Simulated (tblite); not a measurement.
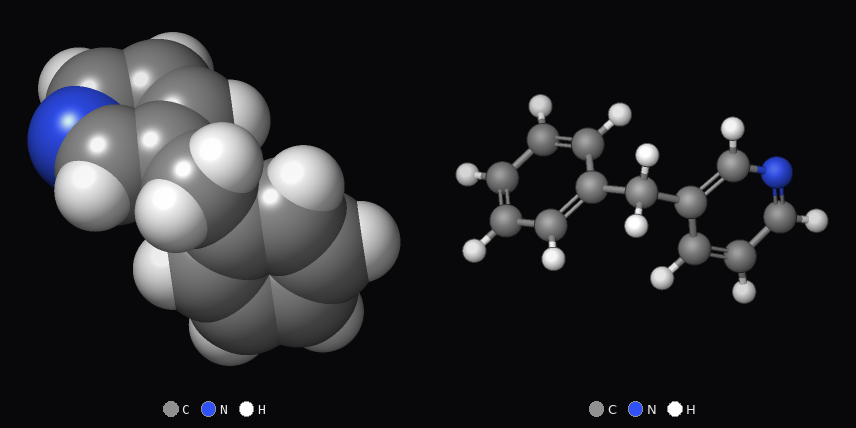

Both panels show the same species.

The geometry was computed by an optimisation with GFN2-xTB. A GFN2-xTB frequency run at this geometry shows a minimum.

Description:

Formula C₁₂H₁₁N. SMILES: `c1ccc(Cc2cccnc2)cc1`. Independent rings (smallest set): 2 of 6 members, 2 of them aromatic. The point group is C1. Coordination: 11 C trigonal planar; 1 C tetrahedral; 1 N bent.

Run time: the GFN2-xTB harmonic vibrations run behind this (24 atoms in its input) took 2.1 s on 2 threads of Intel Xeon Platinum 8259CL, with a peak memory of 0.18 GiB. The host was shared with other jobs, which can slow a run.
